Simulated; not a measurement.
# Phonon sideband

A model of a colour centre with displaced harmonic modes; the modes are chosen for illustration and stand for no material. The left panel shows four vibrations and how strongly an electronic transition excites each, the right one the spectrum that follows at 77 K. The transition without any vibration lies at 5.186 eV (dashed).

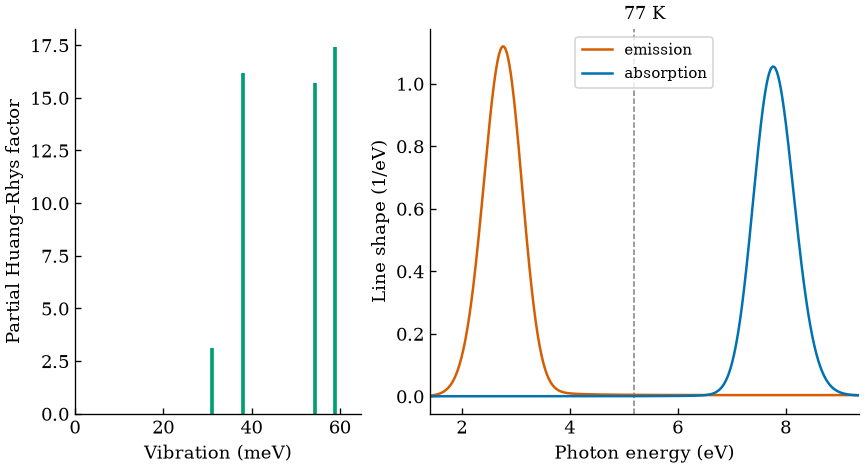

The Huang–Rhys factors add up to 52.44, the mean number of quanta that the transition leaves behind at low temperature. The mode at 58.9 meV carries the largest part of the relaxation energy, which is 2.59 eV in all. At absolute zero the zero-phonon line has a share exp(−52.44) = 1.7 × 10⁻²³ of the line shape, before the factor of the photon energy that emission and absorption add, so the spectrum is all sideband. Emission peaks at 2.762 eV and absorption at 7.766 eV, on either side of the zero-phonon line.

Values given without a source come from calculations.

Run time: 1.9 s on 1 thread of Arm Neoverse N1, shared host (sum-sidebands (post-processing)).
